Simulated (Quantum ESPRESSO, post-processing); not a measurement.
# NaCl, rock salt type, strained in the (001) plane, stepped through biaxial strain in the plane, part 6 of 6

Aim: how the results for NaCl, rock salt type, strained in the (001) plane change with biaxial strain in the plane.

Quantum ESPRESSO 7.5; plane-wave DFT, PBE, GBRV ultrasoft pseudopotentials.

So far. Step 9 (Relaxing cell and ions, 3 %):  The last row is no step: it is a fresh SCF in the final cell with a new plane-wave basis, +0 meV from the row before. Step 12 (Variable-cell relaxation, 4 %):  The last row is no step: it is a fresh SCF in the final cell with a new plane-wave basis, +0 meV from the row before.

## (13) Ground state, 4 %

The input, m8.scf.in:

```
&control
  prefix = 'm8.scf'
  outdir = './out'
  pseudo_dir = './pseudo'
  calculation = 'scf'
  tprnfor = .true.
/
&system
  ibrav = 0
  nat = 4
  ntyp = 2
  ecutwfc = 40
  ecutrho = 200
  occupations = 'fixed'
  nbnd = 20
/
&electrons
  conv_thr = 1e-09
  mixing_beta = 0.6
  electron_maxstep = 120
/
ATOMIC_SPECIES
  Na  22.9898  na_pbe_v1.5.uspp.F.UPF
  Cl  35.4500  cl_pbe_v1.4.uspp.F.UPF
CELL_PARAMETERS angstrom
  4.19188575900000 0.00000000000000 0.00000000000000
  0.00000000000000 4.19188575900000 0.00000000000000
  0.00000000000000 0.00000000000000 5.59834984000000
ATOMIC_POSITIONS crystal
  Na  0.000000000000 0.000000000000 0.000000000000
  Cl  0.500000000000 0.500000000000 0.000000000000
  Na  0.500000000000 0.500000000000 0.500000000000
  Cl  0.000000000000 0.000000000000 0.500000000000
K_POINTS automatic
  6 6 6 0 0 0
```

The run is started by

```sh
> OMP_NUM_THREADS=1 mpirun -n 4 pw.x -nk 4 -in m8.scf.in > m8.scf.out
```

The log of the run:

```text
[banner, memory and clock lines left out]
Program PWSCF v.7.5 starts
[...]
Message from routine setup:
[...]
number of electrons       =        32.00
     number of Kohn-Sham states=           20
     kinetic-energy cutoff     =      40.0000  Ry
     charge density cutoff     =     200.0000  Ry
[...]
number of k points=    40
[...]
Dense  grid:    31731 G-vectors     FFT dimensions: (  36,  36,  48)
[...]
negative rho (up, down):  3.083E-02 0.000E+00
     Starting wfcs are   18 randomized atomic wfcs +    2 random wfcs
[...]
negative rho (up, down):  3.166E-02 0.000E+00
[...]
estimated scf accuracy    <       0.11324137 Ry
[...]
negative rho (up, down):  3.065E-02 0.000E+00
[...]
estimated scf accuracy    <       0.01121220 Ry
[...]
negative rho (up, down):  2.992E-02 0.000E+00
[...]
estimated scf accuracy    <       0.00090700 Ry
[...]
negative rho (up, down):  3.000E-02 0.000E+00
[...]
estimated scf accuracy    <       0.00004124 Ry
[...]
negative rho (up, down):  3.003E-02 0.000E+00
[...]
estimated scf accuracy    <       0.00000186 Ry
[...]
negative rho (up, down):  3.000E-02 0.000E+00
[...]
estimated scf accuracy    <       0.00000119 Ry
[...]
negative rho (up, down):  3.000E-02 0.000E+00
[...]
estimated scf accuracy    <       0.00000002 Ry
[...]
negative rho (up, down):  2.999E-02 0.000E+00
[...]
highest occupied, lowest unoccupied level (ev):     0.3631    5.1216
!    total energy              =    -257.80457853 Ry
     estimated scf accuracy    <          5.5E-10 Ry
[...]
one-electron contribution =    -170.31927307 Ry
     hartree contribution      =      93.56276447 Ry
     xc contribution           =     -47.74806195 Ry
     ewald contribution        =    -133.30000799 Ry
     convergence has been achieved in   8 iterations
     negative rho (up, down):  2.999E-02 0.000E+00
[...]
Total force =     0.000000     Total SCF correction =     0.000000
[...]
```

It took 7.4 s on 4 MPI ranks of Intel Xeon Platinum 8375C at 2.90GHz (Ice Lake), shared host; peak memory 0.39 GiB.

This step gave:

- free energy: -3507.6100 eV
- valence top, on the run's zero: 0.3631 eV
- conduction bottom, on the run's zero: 5.122 eV
- gap by band count: 4.758 eV

## (14) Complex band structure, 4 %

The input, m8.cbs.in:

```
&inputcond
  outdir = './out'
  prefixl = 'm8.scf'
  band_file = 'm8.cbs'
  ikind = 0
  ewind = 4.0
  epsproj = 1e-05
  nz1 = 7
  energy0 = 7.5
  denergy = -0.15
/
3
  0.00000000 0.00000000 1.00000000
  0.50000000 0.00000000 1.00000000
  0.50000000 0.50000000 1.00000000
58
```

The run is started by

```sh
> OMP_NUM_THREADS=1 mpirun -n 4 pwcond.x -in m8.cbs.in > m8.cbs.out
```

The log of the run:

```text
[banner, memory and clock lines left out]
Program PWCOND v.7.5 starts
[citation notice left out]

[...]
./out/m8.scf.save/

[...]
negative rho (up, down):  2.999E-02 0.000E+00
     Reading collected, re-writing distributed wavefunctions

===== INPUT FILE containing the left lead =====

     GEOMETRY:

     lattice parameter (alat)  =       7.9215  a.u.
     the volume                =     663.8585 (a.u.)^3
     the cross section         =      62.7504 (a.u.)^2
     l of the unit cell        =       1.3355 (alat)
[...]
Right moving states:
   k1(2pi/a)   k2(2pi/a)   E-Ef (eV)
  -0.4448823   0.0000000  -0.9000000
  -0.4448823   0.0000000  -0.9000000
 Left moving states:
   k1(2pi/a)   k2(2pi/a)   E-Ef (eV)
   0.4448823  -0.0000000  -0.9000000
   0.4448823  -0.0000000  -0.9000000

---  E-Ef =   -1.0500000  k =    0.5000000   0.5000000
---  ie =         58  ik =          3
 Nchannels of the left tip =            2
 Right moving states:
   k1(2pi/a)   k2(2pi/a)   E-Ef (eV)
   0.4618141  -0.0000000  -1.0500000
   0.4618141  -0.0000000  -1.0500000
 Left moving states:
   k1(2pi/a)   k2(2pi/a)   E-Ef (eV)
  -0.4618141   0.0000000  -1.0500000
  -0.4618141   0.0000000  -1.0500000

[...]
```

Wall time 2.1 min (4 MPI ranks); peak memory 0.29 GiB.

K across = (0, 0) in the cell's reciprocal vectors; values within 0.0025 1/Å of each other count once, columns are sorted by size at each energy, a dash where no further value was kept. Im kz of the slowest decaying states against energy, zero at the highest filled level of the SCF mesh:

| energy (eV) | decay 1 (Å⁻¹) | decay 2 (Å⁻¹) | decay 3 (Å⁻¹) |
| --- | --- | --- | --- |
| -1.05 | 0.616 | 0.686 | 1.56 |
| 0.00 | 0.025 | 0.108 | 0.749 |
| 1.05 | 0.356 | 0.688 | 0.754 |
| 1.95 | 0.393 | 0.738 | 0.807 |
| 3.00 | 0.366 | 0.701 | 0.865 |
| 4.05 | 0.262 | 0.645 | 0.883 |
| 4.95 | 0.579 | 0.876 | 0.912 |
| 6.00 | 0.468 | 0.738 | 0.849 |
| 7.05 | 0.238 | 0.505 | 0.801 |

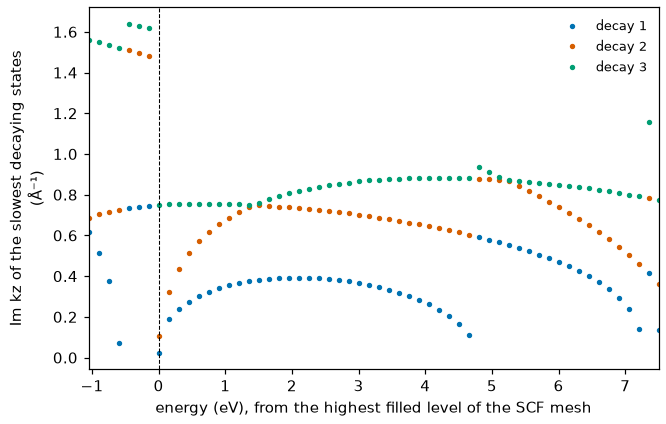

Im kz of the slowest decaying states against energy.

## (15) The series side by side

The series in one table, energies over the lowest:

| biaxial strain in the plane | energy (eV) | gap on the mesh (eV) | peak of the slowest decay at Γ (1/Å) | energy of that peak over the valence top (eV) | peak of the slowest decay at (1/2, 0) (1/Å) | peak of the slowest decay at (1/2, 1/2) (1/Å) |
| --- | --- | --- | --- | --- | --- | --- |
| -4 % | 0.0613 | 5.198 | - | - | - | - |
| -3 % | 0.0333 | 5.139 | 0.386 | 2.25 | 0.628 | - |
| -2 % | 0.0145 | 5.084 | 0.387 | 2.25 | 0.637 | 0.627 |
| -1 % | 0.0037 | 5.032 | 0.388 | 2.25 | 0.646 | 0.622 |
| 0 % | 0.0000 | 4.985 | 0.389 | 2.25 | 0.656 | 0.617 |
| 1 % | 0.0025 | 4.925 | 0.39 | 2.1 | 0.666 | 0.613 |
| 2 % | 0.0104 | 4.868 | 0.391 | 2.1 | 0.676 | 0.609 |
| 3 % | 0.0231 | 4.812 | 0.392 | 2.1 | 0.686 | 0.605 |
| 4 % | 0.0397 | 4.758 | 0.393 | 1.95 | 0.697 | 0.601 |

## (16) Worked from the printed numbers

Within ±2 % E = 31.1 eV × ε². With E = V M ε² for equal strain along both axes, M = 31.1/92.61 Å³ × 160.2 = 54 GPa.

## (17) Results

| Item | Value |
| --- | --- |
| gap on the mesh, at -4 % and at 4 % | 5.20, 4.76 eV |
| peak of the slowest decay at Γ, at -3 % and at 4 % | 0.39, 0.39 1/Å |
| energy of that peak over the valence top, at -3 % and at 4 % | 2.25, 1.95 eV |
| peak of the slowest decay at (1/2, 0), at -3 % and at 4 % | 0.63, 0.70 1/Å |
| biaxial modulus, with c free | 54 GPa |

**Reading.** The series holds 9 members (PBE, GBRV ultrasoft). From -4 % to 4 % the gap on the mesh falls from 5.20 to 4.76 eV. From -3 % to 4 % the peak of the slowest decay at Γ rises from 0.39 to 0.39 1/Å. From -3 % to 4 % the energy of that peak over the valence top falls from 2.25 to 1.95 eV. From -3 % to 4 % the peak of the slowest decay at (1/2, 0) rises from 0.63 to 0.70 1/Å. Atoms keep their symmetric sites, so polar or tilted distortions are left out; semilocal gaps and decay constants are too small; no spin-orbit coupling; three points across.

[Logs are printed without paths, hosts, clocks, repeated set-up lines and the standing remarks that a program may print on its own settings, such as how far it seeks lower states.]

[Hosts, paths, dates, database ids (printed as entryN), source tags and the programs' standing remarks are cut or masked in the printed files.]

[Maps of the electrostatic potential energy from the unnamed code leave out the sawtooth potential of an applied field or a dipole correction, so their vacuum need not be flat; planar profiles and work functions include it.]
